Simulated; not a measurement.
CH5BOZn (SMILES C[BH][Zn][OH])

```yaml
atoms:
  - { symbol: C, position_ang: [0.0414, 0.7857, -1.4849] }
  - { symbol: B, position_ang: [-0.1434, -0.4712, -0.5922] }
  - { symbol: Zn, position_ang: [-0.0768, -0.4770, 1.4554] }
  - { symbol: O, position_ang: [-0.0121, -0.3678, 3.2386] }
  - { symbol: H, position_ang: [-0.4696, 0.7344, -2.4505] }
  - { symbol: H, position_ang: [-0.1275, 1.7579, -1.0211] }
  - { symbol: H, position_ang: [1.1200, 0.7433, -1.7280] }
  - { symbol: H, position_ang: [-0.2627, -1.5249, -1.1598] }
  - { symbol: H, position_ang: [-0.0695, -1.1804, 3.7423] }
```

Geometry: PBE0-D4/def2-TZVP.

Theory: RKS PBE0-D4/def2-TZVPP.

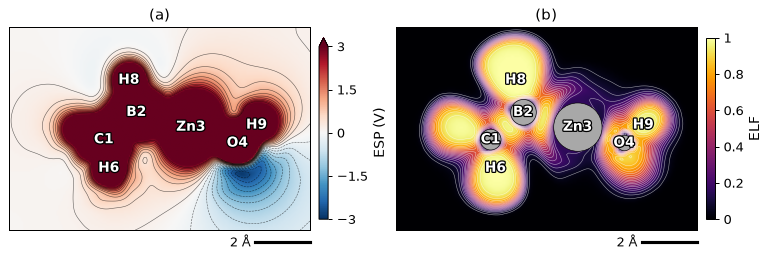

Figure 1. (a) electrostatic potential; (b) electron localisation function on the plane of atoms Zn3, B2 and H8. Grey discs cover the atomic cores in the ELF map.

Q: Describe what can be read from this map.

A:
- Atoms in the plane: C, B, Zn, O and H.
- C–B (1.55 Å): the ELF peaks at about 0.95 between the atoms; localised, covalent bonding.
- Zn–O (1.79 Å): the ELF peaks at about 0.85 in the valence shell of O, 0.6 Å from its nucleus, and is about 0.20 at the midpoint.
- Zn–B (2.05 Å): the ELF peaks at about 0.95 in the valence shell of B, 0.8 Å from its nucleus, and is about 0.60 at the midpoint.
- O–H (0.96 Å): the ELF climbs to about 1 towards the hydrogen, as it does in any bond to H: an ordinary covalent bond to hydrogen.
- C–H (1.09 Å): the ELF climbs to about 1 towards the hydrogen (a covalent bond by its length).
- The ELF also peaks beside O4, away from the bonds: lone-pair regions.
- In this plane, outside the dense part of the molecule, the potential is most negative (−2.9 V) near O4.

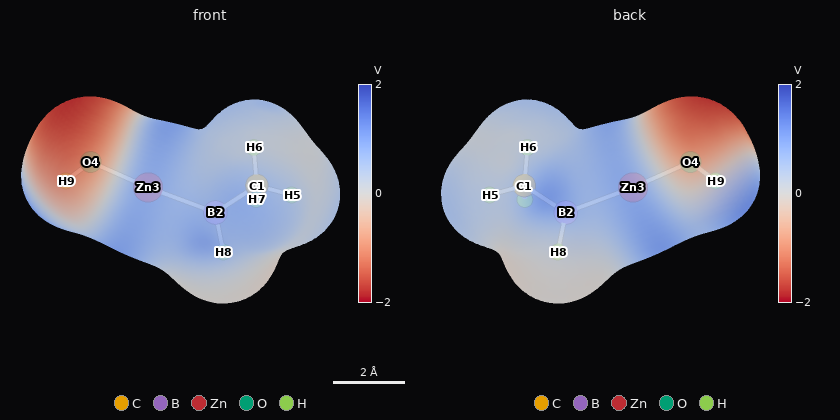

Figure 2. The molecular electrostatic potential painted on the density surface at 0.001 e/bohr³, seen from the front and from behind; the colour scale runs from red (negative) to blue (positive).

Q: Describe the electrostatic potential map.

A: The most negative region (about −1.8 V, or −42 kcal/mol for a unit charge) lies over O4, the most positive (about +1.2 V, or +28 kcal/mol for a unit charge) over H9. O4 is a likely acceptor of a hydrogen bond.

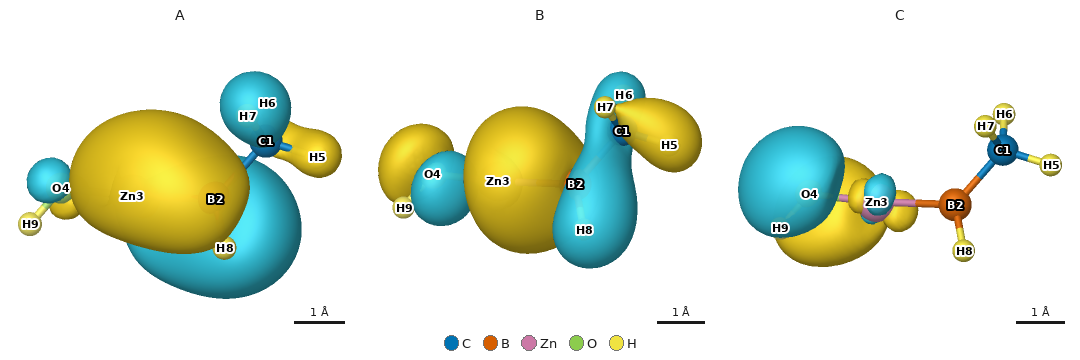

Figure 3. Three frontier orbitals at ±0.08 Å⁻³ᐟ² (yellow and cyan are the two phases), in no order.

Q: Order the three orbitals by energy and name them.

A: C is the HOMO−1 (−7.84 eV). By Hirshfeld shares it lies mainly on O4 (about 85 %), Zn3 (about 10 %) and H9 (about 5 %); largely a lone pair of O4. B is the HOMO (−7.31 eV). By Hirshfeld shares it lies mainly on B2 (about 35 %), Zn3 (about 30 %), O4 (about 15 %), C1 (about 10 %) and H8 (about 10 %). A is the LUMO (−1.98 eV). Its weight (Hirshfeld) is mainly on B2 (about 50 %), Zn3 (about 25 %) and C1 (about 10 %).

Q: What is the HOMO–LUMO gap?

A: 5.33 eV between the orbital energies.

Run time: the PBE0-D4/def2-TZVPP single point behind this (9 atoms in its input) took 1.6 s on 4 threads of Intel Xeon Platinum 8488C. Command: `dft run in.yaml --threads 4 --pin off --events-out ev --progress --plain --max-ram 10444MiB`. The host was shared, so the time is rough. The program was a development build.
